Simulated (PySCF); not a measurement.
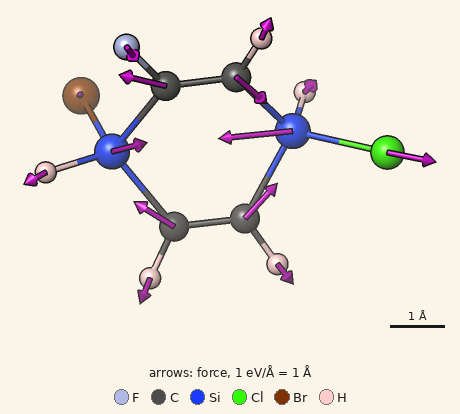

Starting geometry of C₄H₅BrClFSi₂ with the computed forces as purple arrows. Style: ball-and-stick. Shown at a tilt.

The start comes from GFN2-xTB.

Level of theory: PBE0-D3(BJ)/def2-SVP geometry optimisation, gas phase in PySCF. 

> What follows when this structure is relaxed?

It isn't relaxed: the largest force vector, on a Si atom, is 1.42 eV/Å. The final displacements have little in common with the starting forces (cosine between the two patterns 0.01). The energy falls by 18.4 kJ/mol in 10 geometry steps. The largest move after the best rigid fit is that of the Br atom, 1.00 Å. Largest moves by element: Br 1.00 Å, Cl 0.88 Å, H 0.80 Å, F 0.54 Å, C 0.24 Å, Si 0.21 Å. Near-neighbour distances that change, for instance: Si–Si 3.396 → 3.475 Å, Cl–Si 2.020 → 2.076 Å, H–Si 1.455 → 1.487 Å, C–Si 1.878 → 1.853 Å. Among the angles between lasting bonds that change: Cl–Si–H 110.0° → 106.2°, C–Si–H 116.0° → 112.7°, C–Si–C 108.2° → 111.1°. Among other motions, torsion angles change about C–Si by about 30°, C–Si by about 25°, C–Si by about 25°. The run took roughly 10 core-minutes on a shared host.
